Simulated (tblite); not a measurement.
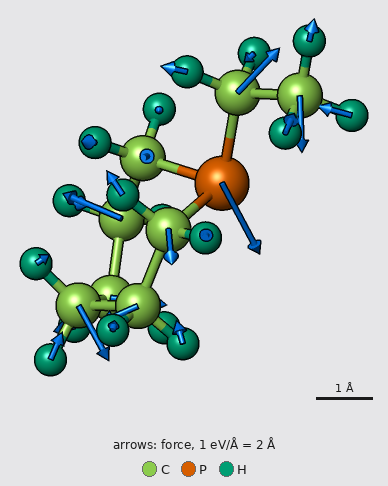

Starting geometry of C₈H₁₇P with the computed forces as blue arrows. A ball-and-stick model, seen from a free direction.

Theory: GFN2-xTB geometry optimisation, gas phase (tblite). 

Is this structure relaxed? If not, where do the atoms go?

It isn't relaxed: the largest force vector, on the P atom, is 0.81 eV/Å. The final displacements have little in common with the starting forces (cosine between the two patterns 0.14). The atom that moves furthest after the best rigid fit is an H atom (0.48 Å). By element the largest moves are H 0.48 Å, C 0.18 Å, P 0.10 Å. Among the contacts that change: C–P 1.842 → 1.868 Å, C–C 1.543 → 1.529 Å, C–H 1.106 → 1.094 Å, C–H 1.081 → 1.089 Å. Among the angles between lasting bonds that change: C–C–C 118.3° → 113.4°, C–P–C 99.1° → 96.1°, C–C–H 106.7° → 109.1°. After 76 geometry steps the energy has fallen by 2.97 kcal/mol. Cost: 0.62 s on 1 thread of Intel(R) Xeon(R) Platinum 8488C, with other jobs on the host.
